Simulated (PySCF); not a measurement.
**C₆H₁₂BFSi: density, localisation and related maps**

Input file:

```
{"job": {"kind": "nmr", "xc": "PBE0", "basis": "pcSseg-1"}, "charge": 0, "multiplicity": 1}
B     -0.412500    -1.584344    -1.350322
C     -0.936897    -0.261028    -0.596998
C     -2.096199    -0.549454     0.370975
C     -2.539901     0.652117     1.046666
C     -2.873372     1.667840     1.585116
C      0.270525     0.306640     0.162614
C      1.450454     0.308890    -0.793665
F      1.389127    -0.934356    -1.475413
Si     3.180811     0.440996     0.024816
H     -0.205023    -2.534969    -0.692666
H     -0.648825    -1.733611    -2.488979
H     -1.280757     0.505331    -1.301654
H     -1.782150    -1.285223     1.117170
H     -2.934690    -0.973148    -0.188844
H     -3.185072     2.547387     2.064617
H      0.090618     1.317462     0.532307
H      0.493543    -0.335578     1.018160
H      1.292974     1.051274    -1.584356
H      4.188277     0.374016    -1.030878
H      3.220841     1.721411     0.727776
H      3.309295    -0.684711     0.946373
```

Launched as:

```sh
OMP_NUM_THREADS=1 python probes_run.py task.json out
```

Geometry: GFN2-xTB.

All numbers below come from PySCF, PBE0/pcSseg-1, SCF density, gas phase, non-relativistic.

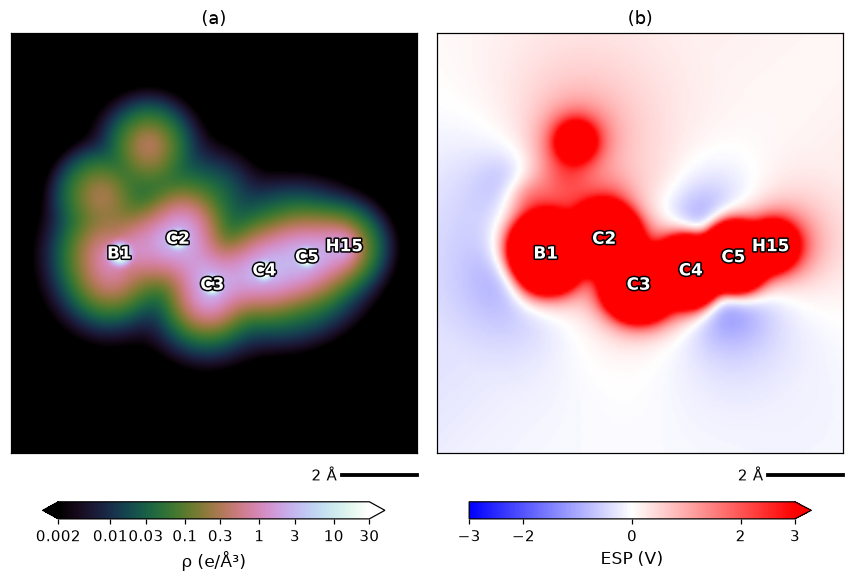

Figure 1. (a) total electron density; (b) electrostatic potential on the plane of atoms B1, C2 and C3.

### Describe what can be read from this map.

Atoms in the plane: B, C and H.
C–C (1.20 Å): ρ is about 2.8 e/Å³ halfway.
C–B (1.61 Å): ρ at the midpoint is about 1.3 e/Å³.
C–H (1.05 Å): ρ is about 2.1 e/Å³ halfway.
In this plane, outside the dense part of the molecule, the potential is most negative (−1.0 V) near C5.

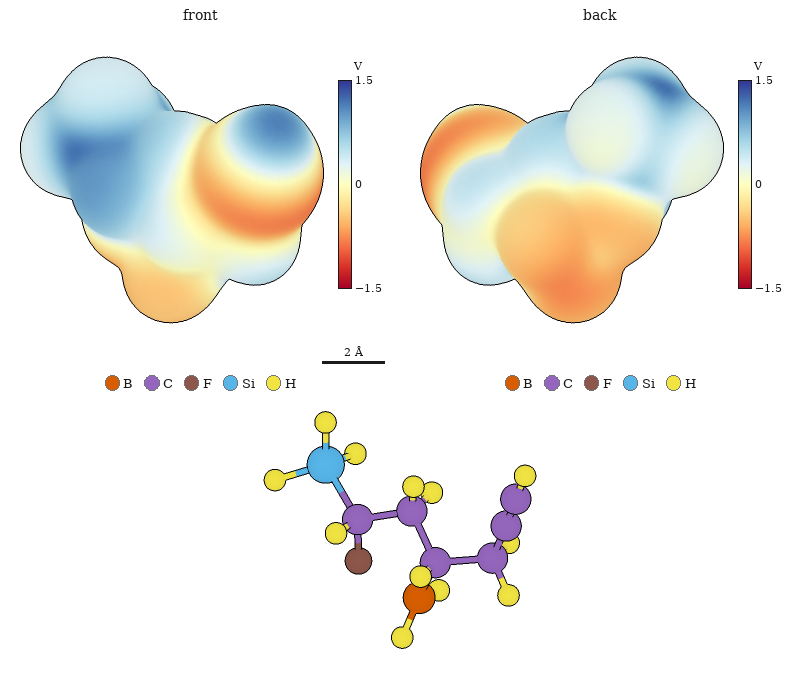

Figure 2. The molecular electrostatic potential painted on the density surface at 0.001 e/bohr³, seen from the front and from behind; the colour scale runs from red (negative) to blue (positive). The bare structure is drawn below in the same view.

### Which sites attract a positive test charge, and which a negative one?

A positive charge is drawn to the negative regions and a negative charge to the positive ones. The most negative region (about −0.8 V) lies over C4 and C5, the most positive (about +1.2 V) over Si9 and H15.

### How polar is the molecule by this calculation?

Its dipole moment is 2.68 D.

The PBE0/pcSseg-1 NMR shielding run behind this (21 atoms in its input) needed 50 s (wall time) on one thread of Arm Neoverse V2, with a peak memory of 0.99 GiB. The host was shared, so the time is rough.
